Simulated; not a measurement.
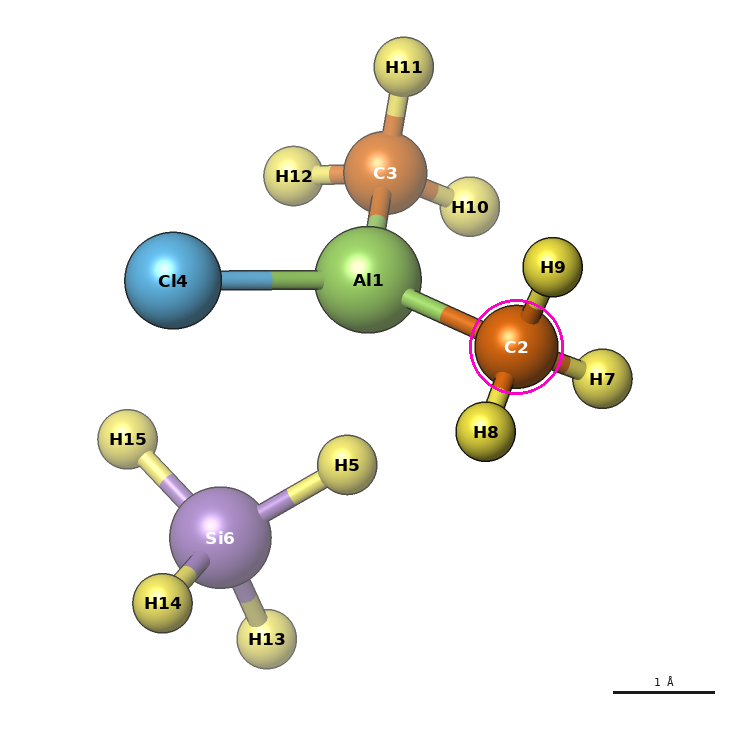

Orthographic view. Distant atoms are faded towards the background colour. The geometry was computed by an optimisation with PBE0-D4/def2-TZVP.

### Which atoms are bonded to the circled atom?

The circled atom is C2; it is bonded to Al1, H7, H8, H9.

### Which two atoms are farthest apart in space?

H9 and H13, 6.21 Å.

### Of Al1 and C3, which is nearer the viewer?

Al1; the bond to C3 points away from the viewer, so it looks shorter than its 1.95 Å.

### What is the shortest path along bonds from the circled atom to H12?

C2–Al1–C3–H12, 3 bonds; through space the two are 4.33 Å apart.

Run time: the PBE0-D4/def2-TZVP run behind this (15 atoms in its input) needed 61 s of wall time on 8 threads of Arm Neoverse V1. The host was shared, so the time is rough. The program was a development build.
